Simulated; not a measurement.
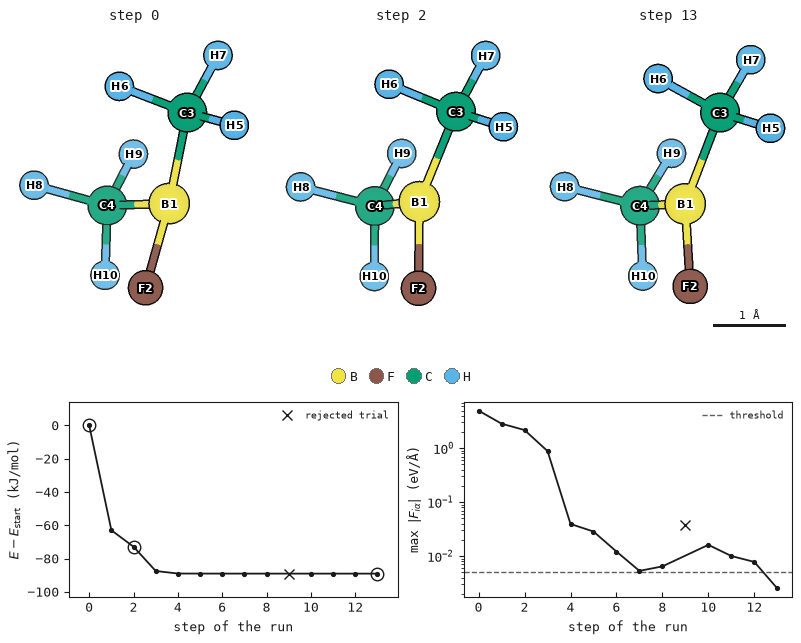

Frames of a relaxation of C₂H₆BF, marked on the history of the run. A ball-and-stick model, seen from a free direction.



Method: RKS PBE0-D4/def2-TZVP.

Input file:
```yaml
crystal:
  periodic: [false, false, false]
  atoms:
    - {symbol: B, position_ang: [0.976279, 0.852584, 0.513751]}
    - {symbol: F, position_ang: [0.758212, -0.551537, -0.013219]}
    - {symbol: C, position_ang: [1.815098, 1.697443, -0.504274]}
    - {symbol: C, position_ang: [1.229327, 0.826544, 2.059445]}
    - {symbol: H, position_ang: [1.461631, 1.607846, -1.533828]}
    - {symbol: H, position_ang: [2.858575, 1.363274, -0.479462]}
    - {symbol: H, position_ang: [1.809996, 2.756376, -0.235569]}
    - {symbol: H, position_ang: [2.235074, 0.438173, 2.256075]}
    - {symbol: H, position_ang: [1.184666, 1.832732, 2.482697]}
    - {symbol: H, position_ang: [0.518577, 0.199422, 2.602136]}
basis:
  gaussian: {orbitals: def2-TZVP}
hamiltonian: {xc: pbe0, dispersion: d4}
relax: {f_tol: 0.005, max_steps: 200}
```

Launched with:
```bash
dft run in.yaml --threads 4 --pin off --events-out ev --progress --plain --max-ram 41984MiB --backend cuda --devices 0, --max-vram 37GiB
```

**What happens along the run?**

The atom that moves furthest after the best rigid fit is B1 (0.29 Å). By element the largest moves are B 0.29 Å, F 0.18 Å, H 0.16 Å, C 0.02 Å. Among the contacts that change: B1–F2 1.516 → 1.338 Å. Bond angles that change, for instance: F2–B1–C3 110.5° → 117.3°. After 12 accepted moves (13 points after the start) the energy has fallen by 89.0 kJ/mol. The largest force component goes from 5 to 0.0025 eV/Å. The line search rejected the trial step at point 9 of the run, counted from 0. The run took about 10 s of wall time on a shared GPU. From step 0 to 2: B1 moves most (0.26 Å), energy −72.9 kJ/mol. From step 2 to 13: H atoms move most (0.10 Å), energy −16.1 kJ/mol.

```tsv
step	E − E(0), kJ/mol	largest force component, eV/Å	note
0	0.00	4.9737	
1	-62.95	2.8491	
2	-72.87	2.1719	
3	-87.43	0.8853	
4	-88.96	0.0394	
5	-88.99	0.0286	
6	-89.00	0.0121	
7	-89.01	0.0053	
8	-89.01	0.0065	
9	-89.00	0.0371	rejected
10	-89.01	0.0162	
11	-89.01	0.0100	
12	-89.01	0.0078	
13	-89.01	0.0025
```

Hardware used: one NVIDIA H100 GPU, with 4 threads of AMD EPYC 7R13. The host and GPU were shared with other jobs. The program was a development build.
